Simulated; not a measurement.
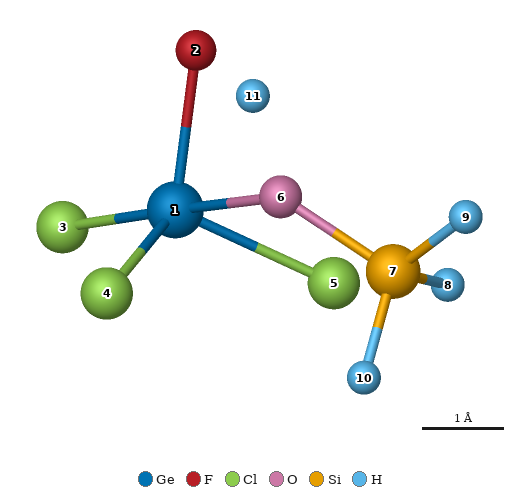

*The starting structure (ball-and-stick view, seen at a tilt; atoms are numbered from 1 in the order of the input). Sticks mark near contacts.*

## GeSiH₄Cl₃OF: geometry relaxation

The run: geometry relaxation of GeSiH₄Cl₃OF. Method and program: RHF/def2-SVP.

The input holds or restrains some coordinates. It belongs to a series of runs on one base structure; here: pulled along the bonds that form and break, towards end A. Figures and captions count atoms from 1; the log counts them from 0 in places.

**Input**
```yaml
crystal:
  periodic: [false, false, false]
  atoms:
    - { symbol: Ge, position_ang: [0.0, 0.0, 0.0] }
    - { symbol: F, position_ang: [0.0, 0.0, 2.03] }
    - { symbol: Cl, position_ang: [2.0935, 0.0, -0.7393] }
    - { symbol: Cl, position_ang: [-1.0456, 1.8115, -0.7393] }
    - { symbol: Cl, position_ang: [-1.0456, -1.8115, -0.7393] }
    - { symbol: O, position_ang: [-1.9644, 0.0, 0.6527] }
    - { symbol: Si, position_ang: [-3.2043, -0.9102, -0.023] }
    - { symbol: H, position_ang: [-2.7034, -2.2382, -0.3652] }
    - { symbol: H, position_ang: [-4.2964, -1.0354, 0.9379] }
    - { symbol: H, position_ang: [-3.6923, -0.249, -1.2298] }
    - { symbol: H, position_ang: [-1.1899, 0.0, 1.7453] }
basis:
  gaussian: { orbitals: def2-SVP }
hamiltonian:
  xc: hf
relax:
  f_tol: 0.15
  max_steps: 25
  restrain:
    - { distance: [0, 5], at: 2.97, k: 30.0 }
    - { distance: [10, 1], at: 2.12, k: 30.0 }
    - { distance: [0, 1], at: 1.68, k: 30.0 }
    - { distance: [10, 5], at: 1.01, k: 30.0 }
output:
  orbitals: {}
```

Launched with:
```bash
dft run input.yaml --threads 4 --pin off --max-ram 5120MiB --backend cpu --events-out ev --progress --plain --runs-dir out
```

**The program's output**
```
The last accepted step is kept in [file] (removed where the run ends without a failure and the disk answers)
Engine: dft, x86_64-unknown-linux-gnu
Functional definition: HF
  exchange = exact_x
  correlation = 0
1514 factors; integrals over basis functions are off by at most 4.6e-4 eV
mean field evaluation 1: about -106621.8162 eV, gradient 4.4e1 eV
mean field evaluation 2: about -106621.8889 eV, gradient 4.4e1 eV
mean field evaluation 4: about -106626.4667 eV, gradient 3.3e0 eV
mean field evaluation 8: about -106626.5225 eV, gradient 1.5e-1 eV
mean field -106626.52261529 eV, -3918.4524320591 hartree, gradient 2.1e-5 eV, S^2 0.000000; 0 other end points of the search recorded, 0 dependent functions left out
the calculation of the forces begins
reference -106626.52261529 eV, -3918.4524320591 hartree; 59, 59 occupied and 93, 93 virtual orbitals, 1514 factors
relax step   1: F+E_penalty+E_count = -106626.52261529 eV  Δ(F+E_penalty+E_count) = +0.000e0 eV  max|allowed force component| = 8.347e0 eV/Å  E_restraint = 27.66989166 eV  max|allowed force component, restraints' pulls added| = 3.317e1 eV/Å  Δτ_max = 0.0000 Å  (39 SCF iters, accepted)
  distance Ge 0 - O 5 = 2.0700 Å
  distance H 10 - F 1 = 1.2235 Å
  distance Ge 0 - F 1 = 2.0300 Å
  distance H 10 - O 5 = 1.3393 Å
these checks for a lower state are left out or cut short: starts, cluster_reference, orbital_swaps, neighbouring_geometries, increment
1514 factors; integrals over basis functions are off by at most 5.9e-4 eV
mean field evaluation 16: about -106628.6250 eV, gradient 5.9e-1 eV
mean field -106628.62567788 eV, -3918.5297181839 hartree, gradient 5.1e-5 eV, S^2 0.000000; 0 other end points of the search recorded, 0 dependent functions left out
[... from here on the field's lines of each further geometry are left out, up to the last ...]
relax step   2: F+E_penalty+E_count = -106628.62567788 eV  Δ(F+E_penalty+E_count) = -2.103e0 eV  max|allowed force component| = 6.316e0 eV/Å  E_restraint = 12.38867669 eV  max|allowed force component, restraints' pulls added| = 2.527e1 eV/Å  Δτ_max = 0.1948 Å  (42 SCF iters, accepted)
relax step   3: F+E_penalty+E_count = -106630.14024564 eV  Δ(F+E_penalty+E_count) = -1.515e0 eV  max|allowed force component| = 5.204e0 eV/Å  E_restraint = 4.00551964 eV  max|allowed force component, restraints' pulls added| = 1.094e1 eV/Å  Δτ_max = 0.1948 Å  (35 SCF iters, accepted)
relax step   4: F+E_penalty+E_count = -106631.72285623 eV  Δ(F+E_penalty+E_count) = -1.583e0 eV  max|allowed force component| = 2.932e0 eV/Å  E_restraint = 0.30187736 eV  max|allowed force component, restraints' pulls added| = 3.891e0 eV/Å  Δτ_max = 0.1943 Å  (33 SCF iters, accepted)
relax step   5: F+E_penalty+E_count = -106632.62644913 eV  Δ(F+E_penalty+E_count) = -9.036e-1 eV  max|allowed force component| = 1.660e0 eV/Å  E_restraint = 0.03484488 eV  max|allowed force component, restraints' pulls added| = 8.363e-1 eV/Å  Δτ_max = 0.1949 Å  (34 SCF iters, accepted)
relax step   6: F+E_penalty+E_count = -106633.00283129 eV  Δ(F+E_penalty+E_count) = -3.764e-1 eV  max|allowed force component| = 1.339e0 eV/Å  E_restraint = 0.03098540 eV  max|allowed force component, restraints' pulls added| = 4.934e-1 eV/Å  Δτ_max = 0.2000 Å  (33 SCF iters, accepted)
relax step   7: F+E_penalty+E_count = -106633.19544940 eV  Δ(F+E_penalty+E_count) = -1.926e-1 eV  max|allowed force component| = 1.562e0 eV/Å  E_restraint = 0.03064603 eV  max|allowed force component, restraints' pulls added| = 7.679e-1 eV/Å  Δτ_max = 0.1947 Å  (34 SCF iters, accepted)
relax step   8: F+E_penalty+E_count = -106633.29924812 eV  Δ(F+E_penalty+E_count) = -1.038e-1 eV  max|allowed force component| = 1.165e0 eV/Å  E_restraint = 0.02898913 eV  max|allowed force component, restraints' pulls added| = 2.220e-1 eV/Å  Δτ_max = 0.2000 Å  (34 SCF iters, accepted)
relax step   9: F+E_penalty+E_count = -106633.33675665 eV  Δ(F+E_penalty+E_count) = -3.751e-2 eV  max|allowed force component| = 1.204e0 eV/Å  E_restraint = 0.02976419 eV  max|allowed force component, restraints' pulls added| = 1.658e-1 eV/Å  Δτ_max = 0.2000 Å  (27 SCF iters, accepted)
the calculation of the forces begins
reference -106633.34120714 eV, -3918.7030106876 hartree; 59, 59 occupied and 93, 93 virtual orbitals, 1510 factors
relax step  10: F+E_penalty+E_count = -106633.34120714 eV  Δ(F+E_penalty+E_count) = -4.450e-3 eV  max|allowed force component| = 1.089e0 eV/Å  E_restraint = 0.03185600 eV  max|allowed force component, restraints' pulls added| = 1.497e-1 eV/Å  Δτ_max = 0.0655 Å  (28 SCF iters, accepted)
```

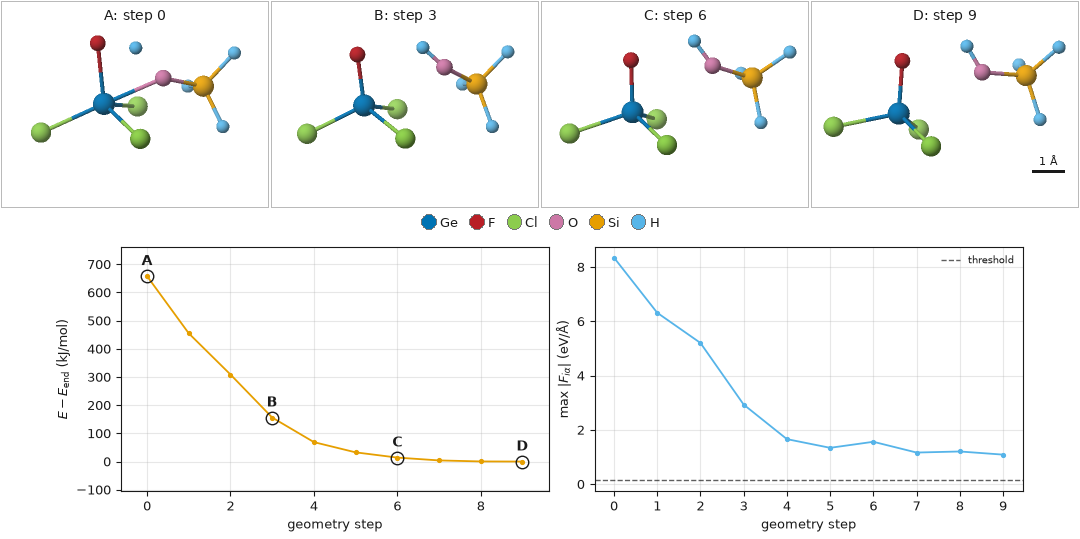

*Frames of the restrained relaxation (ball-and-stick view, seen at a tilt) above the curves, on which the letters mark them (the first geometry is step 0 here and step 1 in the log).*

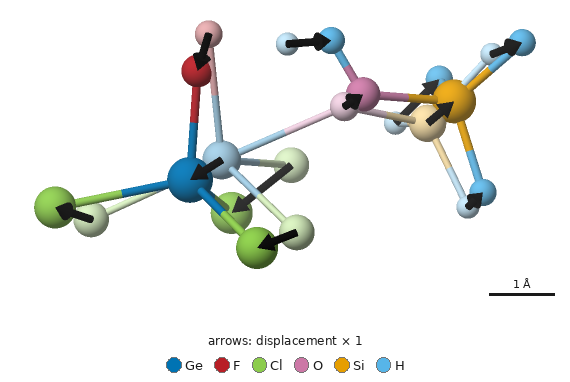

*Start (faint) and end (solid) with the displacements as black arrows, at true length (ball-and-stick view, seen at a tilt). The two geometries are laid on each other by the best rigid fit.*

After 9 geometry steps the energy has fallen by 657.9 kJ/mol. Largest force component: 8.3 eV/Å at the start, 1.1 eV/Å at the end. The atom that moves furthest after the best rigid fit is Cl5 (1.18 Å). By element the largest moves are Cl 1.18 Å, H 0.96 Å, F 0.64 Å, Ge 0.59 Å, Si 0.53 Å, O 0.40 Å. Distances before and after: Ge1–O6 2.070 → 2.972 Å, O6–H11 1.339 → 0.967 Å, Ge1–F2 2.030 → 1.695 Å, Ge1–Cl4 2.218 → 2.108 Å. New bonds form: O6–H11 (1.34 → 0.97 Å). Bonds break: Ge1–O6 (2.07 → 2.97 Å). Among the angles that change: F2–Ge1–Cl3 109.5° → 104.8°, Cl4–Ge1–Cl5 109.5° → 113.1°, O6–Si7–H10 109.5° → 105.9°. (Atoms are counted from 1 in the order of the input.)

```
  distance Ge 0 - O 5 = 2.9724 Å
  distance H 10 - F 1 = 2.1234 Å
  distance Ge 0 - F 1 = 1.6947 Å
  distance H 10 - O 5 = 0.9665 Å
1510 factors; integrals over basis functions are off by at most 9.1e-4 eV
mean field -106633.34120714 eV, -3918.7030106876 hartree, gradient 1.0e-5 eV, S^2 0.000000; 1 other end points of the search recorded, 0 dependent functions left out
the calculation of the forces begins
reference -106633.34120714 eV, -3918.7030106876 hartree; 59, 59 occupied and 93, 93 virtual orbitals, 1510 factors
Total energy: -106633.34120714 eV, -3918.7030106876 hartree
Atom 0 at     0.521520     0.167755    -0.206232 Å, force     0.051591     0.014531    -0.423530 eV/Å
Atom 1 at     0.220537    -0.075591     1.443644 Å, force     0.171817    -0.010375     0.457668 eV/Å
Atom 2 at     2.630555     0.377268    -0.348643 Å, force     0.012341     0.012294     0.016085 eV/Å
Atom 3 at    -0.393952     1.932555    -0.906989 Å, force     0.014968     0.041348     0.006782 eV/Å
Atom 4 at    -0.054126    -1.554739    -1.291886 Å, force     0.025503    -0.025806    -0.039714 eV/Å
Atom 5 at    -2.269274    -0.228545     0.737026 Å, force     0.328206    -0.168392     1.088521 eV/Å
Atom 6 at    -3.648703    -1.002583     0.247270 Å, force    -0.042902    -0.012516    -0.084533 eV/Å
Atom 7 at    -3.454345    -2.469805     0.211478 Å, force    -0.007499    -0.004621     0.020213 eV/Å
Atom 8 at    -4.789940    -0.707779     1.145374 Å, force     0.047486     0.018119     0.016915 eV/Å
Atom 9 at    -3.935032    -0.499450    -1.109072 Å, force    -0.025574    -0.021248     0.010476 eV/Å
Atom 10 at    -1.875639    -0.371886     1.608031 Å, force    -0.575937     0.156668    -1.068882 eV/Å
Dipole moment:    -0.170584    -0.103791     0.098149 e Å
```

**Trajectory as extended XYZ (Å, eV, eV/Å), 9 of the 10 frames kept, from step=1 to step=10**
```
11
Properties=species:S:1:pos:R:3:forces:R:3 step=1 energy=-106626.52261
Ge    0.0000    0.0000    0.0000   -1.9785   0.6433  -0.9304
F     0.0000    0.0000    2.0300   -1.0864  -0.0014  -2.6894
Cl    2.0935    0.0000   -0.7393   -1.4369   0.0598   1.0989
Cl   -1.0456    1.8115   -0.7393    2.4696   0.5710  -0.8027
Cl   -1.0456   -1.8115   -0.7393    8.3471  -0.1586  -2.3916
O    -1.9644    0.0000    0.6527    1.4707  -0.7964   4.9846
Si   -3.2043   -0.9102   -0.0230   -1.8318   0.0576   1.0488
H    -2.7034   -2.2382   -0.3652   -4.3273  -0.8488   1.0037
H    -4.2964   -1.0354    0.9379   -0.4017   0.3638   0.4461
H    -3.6923   -0.2490   -1.2298    0.0756   0.2288  -0.2961
H    -1.1899    0.0000    1.7453   -1.3006  -0.1191  -1.4720
11
Properties=species:S:1:pos:R:3:forces:R:3 step=2 energy=-106628.62568
Ge    0.1280    0.0114    0.0112   -2.8931   0.5025   0.6404
F     0.1262    0.0003    1.9407    0.2717  -0.0019  -3.4632
Cl    2.0992    0.0013   -0.7317    0.1165   0.0852   0.4190
Cl   -1.0053    1.8099   -0.7446    2.2530  -0.6684  -0.0204
Cl   -0.9467   -1.8036   -0.7611    6.3159   1.0319  -1.0478
O    -2.1021   -0.0009    0.7905    3.4611  -0.2012   4.6113
Si   -3.2364   -0.9200   -0.0146   -1.4227  -0.0937   1.3326
H    -2.7500   -2.2485   -0.3535   -2.9808  -0.5751   0.6767
H    -4.3097   -1.0331    0.9458   -0.9125   0.0652   0.3651
H    -3.6911   -0.2456   -1.2322    0.1873   0.2513  -0.1633
H    -1.3605   -0.0041    1.6796   -4.3965  -0.3958  -3.3504
11
Properties=species:S:1:pos:R:3:forces:R:3 step=3 energy=-106630.14025
Ge    0.2323    0.0174    0.0258   -4.2422   0.4885   0.8892
F     0.2576    0.0019    1.8521    0.1819  -0.0173  -2.9641
Cl    2.1133    0.0023   -0.7320    1.8322   0.1027  -0.3723
Cl   -0.9804    1.7928   -0.7391    2.2067  -1.1001   0.3118
Cl   -0.8837   -1.7835   -0.7646    5.2035   1.3778  -0.4348
O    -2.1960   -0.0002    0.8847    1.6622   0.0273   1.7080
Si   -3.2535   -0.9229   -0.0003   -1.1961  -0.0913   1.1159
H    -2.7772   -2.2526   -0.3471   -2.2606  -0.4592   0.5396
H    -4.3240   -1.0343    0.9491   -1.2264  -0.1070   0.3397
H    -3.6872   -0.2428   -1.2321    0.2632   0.2208   0.0270
H    -1.5497   -0.0109    1.6336   -2.4244  -0.4422  -1.1599
11
Properties=species:S:1:pos:R:3:forces:R:3 step=4 energy=-106631.72286
Ge    0.3167    0.0456   -0.0044   -2.9322   0.3823  -1.3826
F     0.3636    0.0067    1.6922   -0.0078   0.0170   0.0971
Cl    2.2213    0.0116   -0.7588    1.3902   0.1867  -0.3288
Cl   -0.8887    1.7593   -0.7285    1.6354  -0.8270   0.3181
Cl   -0.7117   -1.7335   -0.7714    2.6593   0.8328  -0.0527
O    -2.3553    0.0007    0.9763    0.8500   0.2558  -0.0644
Si   -3.3202   -0.9395    0.0285   -0.8313   0.1637   0.7862
H    -2.8542   -2.2702   -0.3249   -0.8860  -0.3542   0.2815
H    -4.4100   -1.0491    0.9562   -1.3718  -0.3222   0.1013
H    -3.6750   -0.2359   -1.2246    0.1634   0.0973   0.1730
H    -1.7349   -0.0286    1.6894   -0.6693  -0.4321   0.0713
11
Properties=species:S:1:pos:R:3:forces:R:3 step=5 energy=-106632.62645
Ge    0.3368    0.0767   -0.0753   -0.6912   0.0803  -0.7589
F     0.3445    0.0203    1.6225    0.0303   0.0504   0.2234
Cl    2.3149    0.0481   -0.7697    0.4894   0.2681   0.0353
Cl   -0.7586    1.7735   -0.7459    0.6551  -0.0725  -0.0253
Cl   -0.5209   -1.7245   -0.8100    0.7926   0.0305  -0.1718
O    -2.4033   -0.0151    1.0017    1.6596   0.1240   0.9408
Si   -3.4048   -0.9468    0.0836   -0.3890   0.1896   0.4697
H    -2.9510   -2.2881   -0.2805   -0.1903  -0.2251   0.2328
H    -4.5618   -1.0717    0.9536   -0.8363  -0.1535  -0.0703
H    -3.6699   -0.2348   -1.1924   -0.0002   0.0499   0.2680
H    -1.7744   -0.0703    1.7424   -1.5200  -0.3418  -1.1437
11
Properties=species:S:1:pos:R:3:forces:R:3 step=7 energy=-106633.19545
Ge    0.3931    0.1224   -0.1849   -0.2199  -0.0423  -0.1665
F     0.2606    0.0260    1.5124    0.2953   0.0005   0.0760
Cl    2.4643    0.2379   -0.6253    0.0288   0.0471   0.0706
Cl   -0.5837    1.8583   -0.8884    0.1345  -0.0439  -0.0329
Cl   -0.3420   -1.6829   -1.0341    0.2308   0.1200  -0.0602
O    -2.3044   -0.1518    0.9772    0.7658  -0.1907   1.2867
Si   -3.5135   -0.9715    0.1902    0.0949   0.1440   0.1680
H    -3.1734   -2.3947   -0.0342   -0.1034   0.0181   0.1475
H    -4.8007   -0.8840    0.9266    0.1198  -0.0153  -0.0198
H    -3.6339   -0.2988   -1.1219   -0.0639  -0.0420   0.0923
H    -1.8149   -0.2937    1.8123   -1.2828   0.0045  -1.5616
11
Properties=species:S:1:pos:R:3:forces:R:3 step=8 energy=-106633.29925
Ge    0.4454    0.1443   -0.1954    0.1522  -0.0077  -0.4072
F     0.2523   -0.0022    1.4844    0.1334  -0.0252   0.3315
Cl    2.5459    0.3156   -0.4907   -0.0465   0.0256   0.0408
Cl   -0.4924    1.8824   -0.9322    0.0150   0.0040  -0.0016
Cl   -0.1850   -1.6416   -1.1509    0.0234   0.0596   0.0062
O    -2.2971   -0.1791    0.8868    0.6306  -0.2350   1.0580
Si   -3.5852   -0.9806    0.2198    0.0491   0.0818   0.1121
H    -3.3150   -2.4258    0.0688   -0.0002  -0.0371   0.0462
H    -4.8161   -0.8159    1.0272    0.0498   0.0097   0.0345
H    -3.7725   -0.3627   -1.1029   -0.0532  -0.0139  -0.0555
H    -1.8286   -0.3671    1.7152   -0.9537   0.1381  -1.1651
11
Properties=species:S:1:pos:R:3:forces:R:3 step=9 energy=-106633.33676
Ge    0.5220    0.1709   -0.1916    0.0323  -0.0180  -0.4853
F     0.2448   -0.0415    1.4679    0.1005  -0.0102   0.4013
Cl    2.6284    0.3779   -0.3738   -0.0003   0.0130   0.0260
Cl   -0.4082    1.9182   -0.9189    0.0382   0.0278   0.0215
Cl   -0.0691   -1.5779   -1.2325    0.0665   0.0140  -0.0157
O    -2.2745   -0.2209    0.7349    0.4225  -0.2878   1.2043
Si   -3.6549   -0.9978    0.2433    0.0504   0.0242  -0.1658
H    -3.4500   -2.4636    0.1720   -0.0088   0.0231   0.0420
H    -4.7968   -0.7293    1.1470    0.0531   0.0223   0.0401
H    -3.9439   -0.4657   -1.1029   -0.0456  -0.0383   0.0349
H    -1.8461   -0.4032    1.5845   -0.7087   0.2300  -1.1033
11
Properties=species:S:1:pos:R:3:forces:R:3 step=10 energy=-106633.34121
Ge    0.5215    0.1678   -0.2062    0.0516   0.0145  -0.4235
F     0.2205   -0.0756    1.4436    0.1718  -0.0104   0.4577
Cl    2.6306    0.3773   -0.3486    0.0123   0.0123   0.0161
Cl   -0.3940    1.9326   -0.9070    0.0150   0.0413   0.0068
Cl   -0.0541   -1.5547   -1.2919    0.0255  -0.0258  -0.0397
O    -2.2693   -0.2285    0.7370    0.3282  -0.1684   1.0885
Si   -3.6487   -1.0026    0.2473   -0.0429  -0.0125  -0.0845
H    -3.4543   -2.4698    0.2115   -0.0075  -0.0046   0.0202
H    -4.7899   -0.7078    1.1454    0.0475   0.0181   0.0169
H    -3.9350   -0.4995   -1.1091   -0.0256  -0.0212   0.0105
H    -1.8756   -0.3719    1.6080   -0.5759   0.1567  -1.0689
```

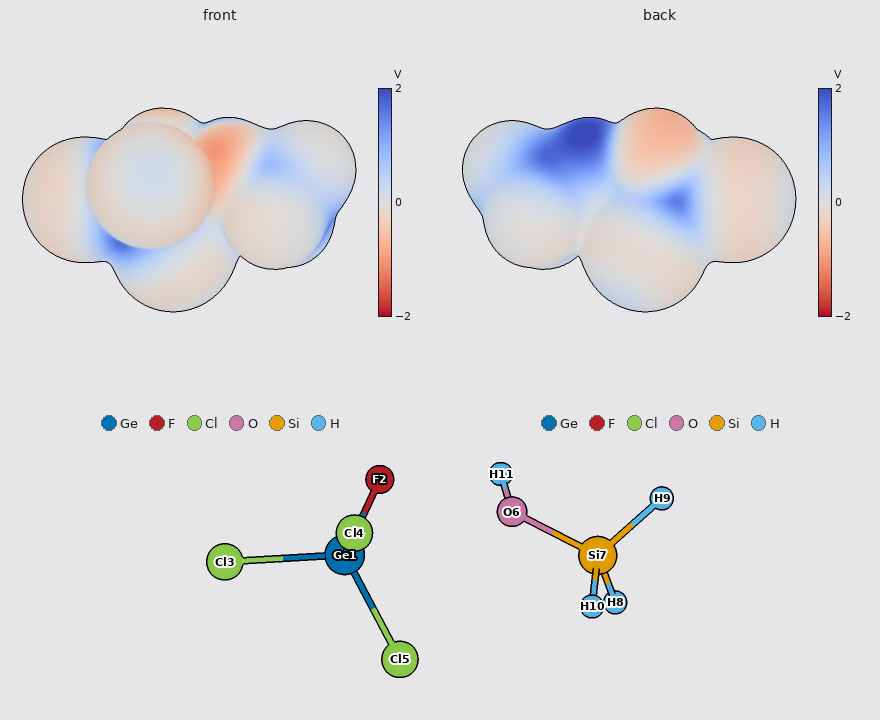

*The electrostatic potential painted on the density surface at 0.001 e/bohr³, seen face on and from behind; red is negative and blue positive. The bare structure is drawn below in the same view.*

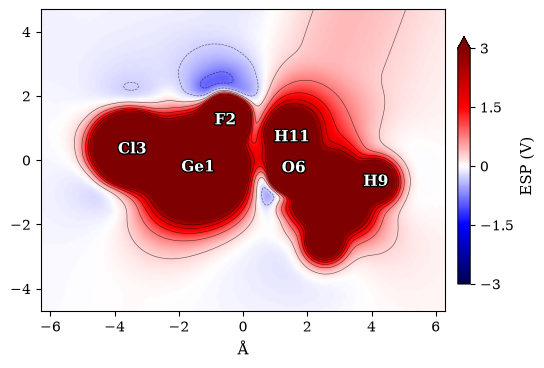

*Electrostatic potential on the plane of atoms F2, Ge1 and Cl3.*

**Key numbers**

| quantity | value |
| --- | --- |
| outcome | converged under the restraints of the input |
| total energy | −106633.3412 eV |
| mean-field energy | −106633.3412 eV |
| largest force (length of the vector) at the end, held atoms and coordinates included | 1.224 eV/Å |
| hardware | 4 threads of AMD EPYC (Zen 5), 32 GiB of memory available, shared host |
| wall time | 14 s (CPU time 49 s) |
| peak memory | 0.55 GiB |
